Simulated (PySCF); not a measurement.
**C2H3Ge (SMILES [C]#[C][GeH3]) at NEVPT2(9,9)/cc-pVDZ**

What is the vertical doublet–quartet gap of C2H3Ge at NEVPT2(9,9)/cc-pVDZ? 

The calculation is run with PySCF 2.14.0.

2 further runs of the same task are left out: 2 set aside as unsound or not needed.

## (1) The system as given

C2H3Ge has 6 atoms, charge 0, and is taken as a doublet. SMILES: `[C]#[C][GeH3]`. The shape is that of a PBE0-D4/def2-TZVP optimisation.

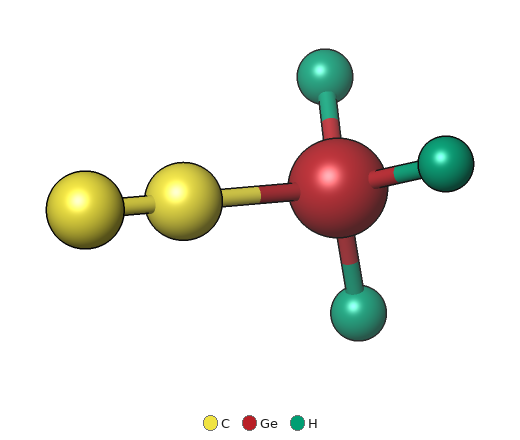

The structure, seen from a chosen angle (carbon yellow, germanium red, hydrogen teal).

## (2) A single-point energy at NEVPT2(9,9)/cc-pVDZ

Contents of start.xyz:

```xyz
6

C      1.063000    -1.993700     1.127200
C      0.554800    -1.039400     0.581600
Ge    -0.244200     0.461100    -0.277700
H     -1.482100    -0.028100    -1.035900
H      0.783700     1.059700    -1.242900
H     -0.633000     1.476400     0.801400
```

Contents of calc.py:

```python
# [C]#[C][GeH3]
import numpy
from pyscf import gto, scf, mp, mcscf, mrpt

molecule = gto.M(
    atom='start.xyz',
    verbose=4,
    max_memory=1860,
    spin=1,
    basis='cc-pvdz',
)

mf = scf.ROHF(molecule)
mf.conv_tol = 1e-10
mf.kernel()
if not mf.converged:
    mf = mf.newton().run(mf.mo_coeff, mf.mo_occ)

pt = mp.MP2(scf.addons.convert_to_uhf(mf)).run()
noons, natorbs = mcscf.addons.make_natural_orbitals(pt)
print('natural occupations', numpy.round(noons[:40], 4))
cas = mcscf.CASSCF(mf, 9, 9)
cas.fix_spin_(ss=0.75)
cas.natorb = True
cas.kernel(natorbs)
e_pt2 = mrpt.NEVPT(cas).kernel()
e_final = cas.e_tot + e_pt2
print('E(%s) = %.9f' % ('NEVPT2', e_final))
```

Launch:

```sh
$ OMP_NUM_THREADS=1 python calc.py
```

Output:

```text
PySCF version 2.14.0

[... 68 lines left out ...]
converged SCF energy = -2152.64832110886
[... 34 lines left out ...]
sorting_mo_energy = False
[... 34 lines left out ...]
1-step CASSCF converged in  10 macro (165 JK  35 micro) steps
[... 3 lines left out ...]
Natural orbital (expansion on meta-Lowdin AOs) in CAS space
[... 28 lines left out ...]
CASSCF energy = -2152.78492895151
[... 7 lines left out ...]
Natural orbital (expansion on meta-Lowdin AOs) in CAS space
[... 36 lines left out ...]
Nevpt2 Energy = -0.224279498871574
E(NEVPT2) = -2153.009208450
```

Run time: 19 s. Hardware: 1 thread of Arm Neoverse V2, shared host; peak memory 0.22 GiB.

## (3) The quartet

Contents of job.py:

```python
import numpy
from pyscf import gto, scf, mp, mcscf, mrpt

mol = gto.M(
    atom='''
C      2.008779    -3.767547     2.130099
C      1.048420    -1.964181     1.099065
Ge    -0.461471     0.871353    -0.524777
H     -2.800763    -0.053101    -1.957567
H      1.480978     2.002543    -2.348741
H     -1.196197     2.789992     1.514427
''',
    verbose=3,
    charge=0,
    max_memory=1860,
    unit='bohr',
    spin=3,
    basis='cc-pvdz',
)

myscf = scf.ROHF(mol)
myscf.conv_tol = 1e-10
myscf.kernel()
if not myscf.converged:
    myscf = myscf.newton().run(myscf.mo_coeff, myscf.mo_occ)

pt = mp.MP2(scf.addons.convert_to_uhf(myscf)).run()
noons, natorbs = mcscf.addons.make_natural_orbitals(pt)
print('natural occupations', numpy.round(noons[:40], 4))
cas = mcscf.CASSCF(myscf, 9, 9)
cas.fix_spin_(ss=3.75)
cas.natorb = True
cas.kernel(natorbs)
e_pt2 = mrpt.NEVPT(cas).kernel()
etot = cas.e_tot + e_pt2
print(f'total energy: {etot:.8f} hartree')
```

Launch:

```sh
$ OMP_NUM_THREADS=1 python job.py
```

Output:

```text
converged SCF energy = -2152.50135147344
E(UMP2) = -2152.79825930604  E_corr = -0.296907832605581
E(SCS-UMP2) = -2152.79532664727  E_corr = -0.293975173836467
natural occupations [2.     2.     2.     2.     2.     1.9999 1.9998 1.9998 1.9996 1.9996
 1.9995 1.9984 1.9983 1.9983 1.9983 1.9983 1.9817 1.9779 1.973  1.9725
 1.9636 1.9478 0.9965 0.9944 0.9886 0.037  0.0209 0.014  0.014  0.0138
 0.0128 0.0089 0.0079 0.0071 0.0064 0.0062 0.0061 0.0051 0.0048 0.0044]
CASSCF energy = -2152.57873599957
CASCI E = -2152.57873599957  E(CI) = -15.9289051728247  S^2 = 3.7500000
Sr    (-1)',   E = -0.03854965188517
Si    (+1)',   E = -0.00474906513445
Sijrs (0)  ,   E = -0.06923140703496
Sijr  (+1) ,   E = -0.01334310125381
Srsi  (-1) ,   E = -0.04086604958891
Srs   (-2) ,   E = -0.04456155783943
Sij   (+2) ,   E = -0.00101464474703
Sir   (0)' ,   E = -0.03653930301992
Nevpt2 Energy = -0.248854780503689
total energy: -2152.82759078 hartree
```

Run time: 15 s. Hardware: 1 thread of Arm Neoverse V2, shared host; peak memory 0.22 GiB.

## (4) What came out

At NEVPT2(9,9)/cc-pVDZ:

```
                                        quantity           value
                           doublet: total energy  -2153.00921 Eh
   doublet: dipole moment (Hartree–Fock density)          0.93 D
                           quartet: total energy  -2152.82759 Eh
   quartet: dipole moment (Hartree–Fock density)          0.31 D
vertical energy of the quartet above the doublet        4.942 eV
```

What this shows: At this shape the quartet lies 4.94 eV (477 kJ/mol) above the doublet. Mulliken charges (quartet) of the mean-field density run from -0.15 on C1 to +0.61 on Ge3; they depend strongly on the basis.
